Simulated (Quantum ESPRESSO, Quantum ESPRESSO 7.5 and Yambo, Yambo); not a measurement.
# A GW chain in Yambo: BiSCl (1T monolayer (Janus))

How does a plane-wave GW calculation on BiSCl (1T monolayer (Janus)) run from the first input to the gap?

Method: PBE and many-body steps on it, plane waves, in Quantum ESPRESSO 7.5 and Yambo 5.3.0.

## (1) The starting structure

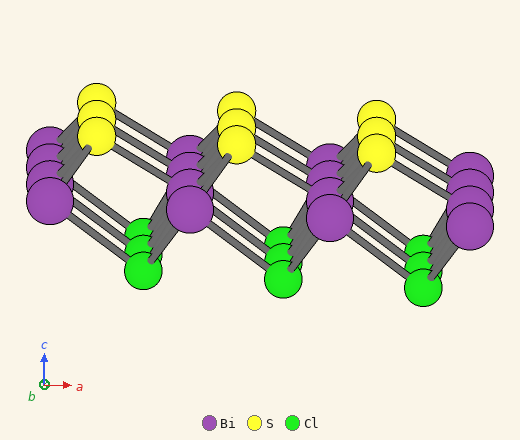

Start, viewed nearly edge on; bismuth purple, sulfur yellow, chlorine green. 3×3×1 cells are drawn. Some periodic images of atoms are drawn too.

The cell holds 3 atoms: 1 Bi, 1 S and 1 Cl. Its edges and angles: a = 4.067 Å, b = 4.067 Å, c = 15.000 Å, α = 90.0°, β = 90.0°, γ = 120.0°. Vacuum lies along c.

The structure was relaxed with PBE. The runs that relaxed it are not among those shown.

## (2) Ground state

This step: Quantum ESPRESSO 7.5; DFT, PBE with spin-orbit coupling, plane waves, norm-conserving pseudopotentials.

The ground-state density comes first.

pw.in

```
&control
  calculation = 'scf'
  prefix = 'x'
  outdir = 'o'
  pseudo_dir = 'pseudo'
/
&system
  ibrav = 0
  nat = 3
  ntyp = 3
  ecutwfc = 76.0
  nbnd = 46
  force_symmorphic = .true.
  noncolin = .true.
  lspinorb = .true.
/
&electrons
  conv_thr = 1e-10
  electron_maxstep = 80
  mixing_beta = 0.5
/
ATOMIC_SPECIES
  Bi 208.98 Bi.upf
  S 32.06 S.upf
  Cl 35.45 Cl.upf
CELL_PARAMETERS angstrom
  4.0666786881 -0.0000000000 0.0000000000
  -2.0333393440 3.5218470529 0.0000000000
  0.0000000000 0.0000000000 15.0000000000
ATOMIC_POSITIONS crystal
  Bi 0.0000000000 0.0000000000 0.5075045682
  S 0.3333333333 0.6666666667 0.6025945724
  Cl 0.6666666667 0.3333333333 0.3899008594
K_POINTS automatic
  9 9 1 0 0 0
```

Command:

```sh
$ OMP_NUM_THREADS=1 mpirun -n 4 pw.x -nk 4 -in pw.in > pw.out
```

What it wrote:

```text
Program PWSCF v.7.5 starts

     This program is part of the open-source Quantum ESPRESSO suite
     for quantum simulation of materials; please cite
         "P. Giannozzi et al., J. Phys.:Condens. Matter 21 395502 (2009);
         "P. Giannozzi et al., J. Phys.:Condens. Matter 29 465901 (2017);
         "P. Giannozzi et al., J. Chem. Phys. 152 154105 (2020);
     in publications or presentations arising from this work. More details at
     Message from routine setup:
     using ibrav=0 with symmetry is DISCOURAGED, use correct ibrav instead

     G-vector sticks info

     bravais-lattice index     =            0
     lattice parameter (alat)  =       7.6849  a.u.
     unit-cell volume          =    1449.7670 (a.u.)^3
     number of atoms/cell      =            3
     number of atomic types    =            3
     number of electrons       =        36.00
     number of Kohn-Sham states=           46
     kinetic-energy cutoff     =      76.0000  Ry
     charge density cutoff     =     304.0000  Ry
     scf convergence threshold =      1.0E-10
     mixing beta               =       0.5000
     number of iterations used =            8  plain     mixing
     Exchange-correlation= PBE
                           (   1   4   3   4   0   0   0)
     Non magnetic calculation with spin-orbit

     celldm(1)=   7.684909  celldm(2)=   0.000000  celldm(3)=   0.000000
     celldm(4)=   0.000000  celldm(5)=   0.000000  celldm(6)=   0.000000

     crystal axes: (cart. coord. in units of alat)
               a(1) = (   1.000000  -0.000000   0.000000 )
               a(2) = (  -0.500000   0.866025   0.000000 )
               a(3) = (   0.000000   0.000000   3.688514 )

     reciprocal axes: (cart. coord. in units 2 pi/alat)
               b(1) = (  1.000000  0.577350 -0.000000 )
               b(2) = (  0.000000  1.154701 -0.000000 )
               b(3) = ( -0.000000 -0.000000  0.271112 )
     Pseudo is Norm-conserving + core correction, Zval = 23.0
     Generated using ONCVPSP code by D. R. Hamann
     Using radial grid of 1562 points, 10 beta functions with:
     Pseudo is Norm-conserving + core correction, Zval =  6.0
     Generated using ONCVPSP code by D. R. Hamann
     Using radial grid of 1146 points, 10 beta functions with:
     Pseudo is Norm-conserving + core correction, Zval =  7.0
     Generated using ONCVPSP code by D. R. Hamann
     Using radial grid of 1028 points, 10 beta functions with:
     Bi               23.00   208.98000     Bi( 1.00)
     S                 6.00    32.06000     S ( 1.00)
     Cl                7.00    35.45000     Cl( 1.00)

      6 Sym. Ops. (no inversion) found

   Cartesian axes

     site n.     atom                  positions (alat units)
         1        Bi     tau(   1) = (   0.0000000   0.0000000   1.8719375  )
         2        S      tau(   2) = (  -0.0000000   0.5773503   2.2226783  )
         3        Cl     tau(   3) = (   0.5000000   0.2886751   1.4381547  )

     number of k points=    12
                       cart. coord. in units 2pi/alat
        k(    1) = (   0.0000000   0.0000000   0.0000000), wk =   0.0123457
        k(    2) = (   0.0000000   0.1283001   0.0000000), wk =   0.0740741
        k(    3) = (   0.0000000   0.2566001   0.0000000), wk =   0.0740741
        k(    4) = (   0.0000000   0.3849002   0.0000000), wk =   0.0740741
        k(    5) = (   0.0000000   0.5132002   0.0000000), wk =   0.0740741
        k(    6) = (   0.1111111   0.1924501   0.0000000), wk =   0.0740741
        k(    7) = (   0.1111111   0.3207501   0.0000000), wk =   0.1481481
        k(    8) = (   0.1111111   0.4490502   0.0000000), wk =   0.1481481
        k(    9) = (   0.1111111   0.5773503   0.0000000), wk =   0.0740741
        k(   10) = (   0.2222222   0.3849002   0.0000000), wk =   0.0740741
        k(   11) = (   0.2222222   0.5132002   0.0000000), wk =   0.1481481
        k(   12) = (   0.3333333   0.5773503   0.0000000), wk =   0.0246914

     Dense  grid:   129805 G-vectors     FFT dimensions: (  45,  45, 160)

     Initial potential from superposition of free atoms

     starting charge      35.9989, renormalised to      36.0000
     Starting wfcs are   42 randomized atomic wfcs +    4 random wfcs

     per-process dynamical memory:   240.4 Mb

     Self-consistent Calculation

     iteration #  1     ecut=    76.00 Ry     beta= 0.50

     Threshold (ethr) on eigenvalues was too large:
     Diagonalizing with lowered threshold

     total energy              =    -519.92410886 Ry
     estimated scf accuracy    <       0.22267886 Ry

     iteration #  2     ecut=    76.00 Ry     beta= 0.50

     total energy              =    -519.95601511 Ry
     estimated scf accuracy    <       0.19406603 Ry

     iteration #  3     ecut=    76.00 Ry     beta= 0.50

     total energy              =    -519.98820007 Ry
     estimated scf accuracy    <       0.11712800 Ry

     iteration #  4     ecut=    76.00 Ry     beta= 0.50

     total energy              =    -520.00281488 Ry
     estimated scf accuracy    <       0.00238552 Ry

     iteration #  5     ecut=    76.00 Ry     beta= 0.50

     total energy              =    -520.00319003 Ry
     estimated scf accuracy    <       0.00021609 Ry

     iteration #  6     ecut=    76.00 Ry     beta= 0.50

     total energy              =    -520.00321701 Ry
     estimated scf accuracy    <       0.00001478 Ry

     iteration #  7     ecut=    76.00 Ry     beta= 0.50

     total energy              =    -520.00321897 Ry
     estimated scf accuracy    <       0.00000082 Ry

     iteration #  8     ecut=    76.00 Ry     beta= 0.50

     total energy              =    -520.00321925 Ry
     estimated scf accuracy    <       0.00000005 Ry

     iteration #  9     ecut=    76.00 Ry     beta= 0.50

     total energy              =    -520.00321927 Ry
     estimated scf accuracy    <       0.00000001 Ry

     iteration # 10     ecut=    76.00 Ry     beta= 0.50

     total energy              =    -520.00321927 Ry
     estimated scf accuracy    <          4.4E-10 Ry

     iteration # 11     ecut=    76.00 Ry     beta= 0.50

     total energy              =    -520.00321927 Ry
     estimated scf accuracy    <          1.5E-10 Ry

     iteration # 12     ecut=    76.00 Ry     beta= 0.50

     End of self-consistent calculation

          k = 0.0000 0.0000 0.0000 ( 16255 PWs)   bands (ev):

  -154.0556-154.0556-110.6448-110.6448 -86.0165 -86.0165 -86.0095 -86.0095
   -25.6438 -25.6438 -25.6411 -25.6411 -22.6679 -22.6679 -22.6562 -22.6562
   -22.6501 -22.6501 -16.1540 -16.1540 -14.3668 -14.3668  -9.7240  -9.7240
    -3.9153  -3.9153  -3.5551  -3.5551  -3.5123  -3.5123  -3.0435  -3.0435
    -2.7971  -2.7971  -2.2441  -2.2441  -0.6692  -0.6692   1.2027   1.2027
     2.0876   2.0876   4.3086   4.3086   4.7752   4.7752

          k = 0.0000 0.1283 0.0000 ( 16269 PWs)   bands (ev):

  -154.0556-154.0556-110.6448-110.6448 -86.0165 -86.0165 -86.0096 -86.0096
   -25.6433 -25.6432 -25.6414 -25.6405 -22.6682 -22.6662 -22.6552 -22.6548
   -22.6515 -22.6511 -16.0997 -16.0963 -14.2931 -14.2822  -9.8458  -9.8349
    -4.3646  -4.1210  -3.8522  -3.7520  -3.6017  -3.6008  -3.1802  -3.1747
    -2.9316  -2.9168  -2.0403  -1.9991  -0.4813  -0.1963   1.3030   1.4465
     2.1022   2.1150   4.5043   4.5093   4.8622   4.8772

          k = 0.0000 0.2566 0.0000 ( 16225 PWs)   bands (ev):

  -154.0556-154.0556-110.6448-110.6448 -86.0165 -86.0165 -86.0096 -86.0096
   -25.6433 -25.6425 -25.6400 -25.6393 -22.6702 -22.6661 -22.6552 -22.6547
   -22.6494 -22.6478 -15.9547 -15.9485 -14.0672 -14.0468 -10.1996 -10.1868
    -5.0693  -4.8309  -4.2104  -4.1829  -3.9343  -3.9311  -3.2281  -3.1606
    -3.0109  -3.0031  -2.0622  -2.0015   0.1062   0.1461   1.7754   1.8311
     2.4509   2.4615   4.8433   4.8478   5.1305   5.1497

          k = 0.0000 0.3849 0.0000 ( 16194 PWs)   bands (ev):

     [... further k-points ...]

     highest occupied, lowest unoccupied level (ev):    -1.9376   -0.6692

!    total energy              =    -520.00321927 Ry
     estimated scf accuracy    <          2.0E-11 Ry

     The total energy is the sum of the following terms:
     one-electron contribution =   -1149.71319595 Ry
     hartree contribution      =     561.30154341 Ry
     xc contribution           =     -86.72518692 Ry
     ewald contribution        =     155.13362018 Ry

     convergence has been achieved in  12 iterations

     XML data file, charge density, pseudopotentials, collected wavefunctions

=------------------------------------------------------------------------------=
   JOB DONE.
=------------------------------------------------------------------------------=
```

The job ended after 71 s (4 MPI ranks of Intel Xeon 6975P-C (Granite Rapids), shared host; peak memory 1.7 GiB).

Numbers from this step:

```yaml
total_energy: -7075.0042 eV
gap: 1.268 eV
k_of_the_valence_top: 0.1111, 0.1111, 0
k_of_the_conduction_bottom: 0, 0, 0
least_direct_gap: 1.518 eV
```

The gap is indirect, with the least direct gap 0.25 eV higher.

## (3) Bands along the symmetry lines

The cheap functional maps the bands first; the places of the edges decide which points the dearer methods must see.

pw.in

```
&control
  calculation = 'bands'
  prefix = 'x'
  outdir = 'o'
  pseudo_dir = 'pseudo'
/
&system
  ibrav = 0
  nat = 3
  ntyp = 3
  ecutwfc = 76.0
  nbnd = 48
  force_symmorphic = .true.
  noncolin = .true.
  lspinorb = .true.
/
&electrons
  conv_thr = 1e-9
  electron_maxstep = 80
  diago_full_acc = .true.
  diago_thr_init = 5e-6
/
ATOMIC_SPECIES
  Bi 208.98 Bi.upf
  S 32.06 S.upf
  Cl 35.45 Cl.upf
CELL_PARAMETERS angstrom
  4.0666786881 -0.0000000000 0.0000000000
  -2.0333393440 3.5218470529 0.0000000000
  0.0000000000 0.0000000000 15.0000000000
ATOMIC_POSITIONS crystal
  Bi 0.0000000000 0.0000000000 0.5075045682
  S 0.3333333333 0.6666666667 0.6025945724
  Cl 0.6666666667 0.3333333333 0.3899008594
K_POINTS crystal
  25
  0.00000000 0.00000000 0.00000000 1
  0.06250000 0.00000000 0.00000000 1
  0.12500000 0.00000000 0.00000000 1
  0.18750000 0.00000000 0.00000000 1
  0.25000000 0.00000000 0.00000000 1
  0.31250000 0.00000000 0.00000000 1
  0.37500000 0.00000000 0.00000000 1
  0.43750000 0.00000000 0.00000000 1
  0.50000000 0.00000000 0.00000000 1
  0.47916667 0.04166667 0.00000000 1
  0.45833333 0.08333333 0.00000000 1
  0.43750000 0.12500000 0.00000000 1
  0.41666666 0.16666666 0.00000000 1
  0.39583333 0.20833333 0.00000000 1
  0.37500000 0.25000000 0.00000000 1
  0.35416666 0.29166666 0.00000000 1
  0.33333333 0.33333333 0.00000000 1
  0.29166666 0.29166666 0.00000000 1
  0.25000000 0.25000000 0.00000000 1
  0.20833333 0.20833333 0.00000000 1
  0.16666666 0.16666666 0.00000000 1
  0.12500000 0.12500000 0.00000000 1
  0.08333333 0.08333333 0.00000000 1
  0.04166667 0.04166667 0.00000000 1
  0.00000000 0.00000000 0.00000000 1
```

What it wrote:

```text
[banner, memory and clock lines left out]
Program PWSCF v.7.5 starts

     Atomic positions and unit cell read from directory:
     o/x.save/

     Message from routine setup:
     using ibrav=0 with symmetry is DISCOURAGED, use correct ibrav instead

     G-vector sticks info

     bravais-lattice index     =            0
     lattice parameter (alat)  =       7.6849  a.u.
     unit-cell volume          =    1449.7670 (a.u.)^3
     number of atoms/cell      =            3
     number of atomic types    =            3
     number of electrons       =        36.00
     number of Kohn-Sham states=           48
     kinetic-energy cutoff     =      76.0000  Ry
     charge density cutoff     =     304.0000  Ry
     Exchange-correlation= PBE
                           (   1   4   3   4   0   0   0)
     Non magnetic calculation with spin-orbit

     celldm(1)=   7.684909  celldm(2)=   0.000000  celldm(3)=   0.000000
     celldm(4)=   0.000000  celldm(5)=   0.000000  celldm(6)=   0.000000

     crystal axes: (cart. coord. in units of alat)
               a(1) = (   1.000000  -0.000000   0.000000 )
               a(2) = (  -0.500000   0.866025   0.000000 )
               a(3) = (   0.000000   0.000000   3.688514 )

     reciprocal axes: (cart. coord. in units 2 pi/alat)
               b(1) = (  1.000000  0.577350 -0.000000 )
               b(2) = (  0.000000  1.154701 -0.000000 )
               b(3) = ( -0.000000 -0.000000  0.271112 )
     Pseudo is Norm-conserving + core correction, Zval = 23.0
     Generated using ONCVPSP code by D. R. Hamann
     Using radial grid of 1562 points, 10 beta functions with:
     Pseudo is Norm-conserving + core correction, Zval =  6.0
     Generated using ONCVPSP code by D. R. Hamann
     Using radial grid of 1146 points, 10 beta functions with:
     Pseudo is Norm-conserving + core correction, Zval =  7.0
     Generated using ONCVPSP code by D. R. Hamann
     Using radial grid of 1028 points, 10 beta functions with:
     Bi               23.00   208.98000     Bi( 1.00)
     S                 6.00    32.06000     S ( 1.00)
     Cl                7.00    35.45000     Cl( 1.00)

      6 Sym. Ops. (no inversion) found

   Cartesian axes

     site n.     atom                  positions (alat units)
         1        Bi     tau(   1) = (   0.0000000   0.0000000   1.8719375  )
         2        S      tau(   2) = (  -0.0000000   0.5773503   2.2226783  )
         3        Cl     tau(   3) = (   0.5000000   0.2886751   1.4381547  )

     number of k points=    25
                       cart. coord. in units 2pi/alat
        k(    1) = (   0.0000000   0.0000000   0.0000000), wk =   0.0400000
        k(    2) = (   0.0625000   0.0360844   0.0000000), wk =   0.0400000
        k(    3) = (   0.1250000   0.0721688   0.0000000), wk =   0.0400000
[...]
[... 13 further rows ...]
        k(   24) = (   0.0416667   0.0721688   0.0000000), wk =   0.0400000
        k(   25) = (   0.0000000   0.0000000   0.0000000), wk =   0.0400000

     Dense  grid:   129805 G-vectors     FFT dimensions: (  45,  45, 160)

     The potential is recalculated from file :
     o/x.save/charge-density

     Starting wfcs are   42 randomized atomic wfcs +    6 random wfcs

     Band Structure Calculation

     End of band structure calculation

          k = 0.0000 0.0000 0.0000 ( 16255 PWs)   bands (ev):

  -154.0555-154.0555-110.6447-110.6447 -86.0164 -86.0164 -86.0095 -86.0095
   -25.6437 -25.6437 -25.6410 -25.6410 -22.6678 -22.6678 -22.6562 -22.6562
   -22.6501 -22.6501 -16.1539 -16.1539 -14.3668 -14.3668  -9.7240  -9.7240
    -3.9152  -3.9152  -3.5551  -3.5551  -3.5123  -3.5123  -3.0435  -3.0435
[...]
k = 0.0625 0.0361 0.0000 ( 16297 PWs)   bands (ev):

  -154.0556-154.0556-110.6447-110.6447 -86.0164 -86.0164 -86.0095 -86.0095
[...]
k = 0.1250 0.0722 0.0000 ( 16281 PWs)   bands (ev):

  -154.0556-154.0556-110.6447-110.6447 -86.0165 -86.0165 -86.0095 -86.0095
[...]
k = 0.0417 0.0722 0.0000 ( 16277 PWs)   bands (ev):

  -154.0555-154.0555-110.6447-110.6447 -86.0164 -86.0164 -86.0095 -86.0095
[...]
k = 0.0000 0.0000 0.0000 ( 16255 PWs)   bands (ev):

  -154.0555-154.0555-110.6447-110.6447 -86.0164 -86.0164 -86.0095 -86.0095
[...]
-2.7971  -2.7971  -2.2441  -2.2441  -0.6692  -0.6692   1.2028   1.2028
     2.0876   2.0876   4.3086   4.3086   4.7752   4.7752   5.8632   5.8632

     XML data file, pseudopotentials, collected wavefunctions
```

Wall time 41 s (4 MPI ranks); peak memory 1.1 GiB; 2.7 min of CPU time.

This step gave:

```yaml
gap: 1.271 eV
k_of_the_valence_top: 0.125, 0.125, 0
k_of_the_conduction_bottom: 0, 0, 0
least_direct_gap: 1.442 eV
```

The gap is 1.271 eV, +0.002 eV from the run before at this level.

Electronic bands along the path, in eV, zero at the top of the highest filled band:

```csv
point,band 33,band 34,band 35,band 36,band 37,band 38,band 39,band 40
Γ,-0.86,-0.86,-0.30,-0.30,1.27,1.27,3.14,3.14
M,-1.17,-1.17,-0.67,-0.67,2.48,2.48,4.19,4.19
K,-1.15,-1.09,-0.25,-0.25,3.06,3.25,4.31,4.76
Γ,-0.86,-0.86,-0.30,-0.30,1.27,1.27,3.14,3.14
```

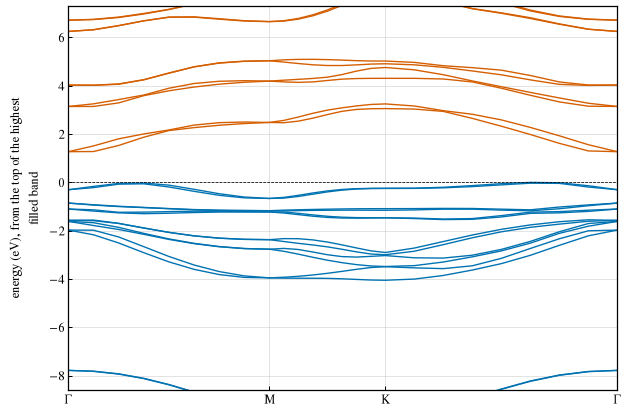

Electronic bands along the path; lines of filled and empty bands in two colours.

[end of part 1 of 3]

[Paths, hosts, dates, memory and timing lines, banners, echoed tables and standing remarks are left out of the program output.]

[Logs are printed without paths, hosts, clocks, repeated set-up lines and the standing remarks that a program may print on its own settings, such as how far it seeks lower states.]

[Runs of the session that timed out or met a known fault of the program may be left out.]

[Hosts, paths, dates, database ids (printed as entryN), source tags and the programs' standing remarks are cut or masked in the printed files.]
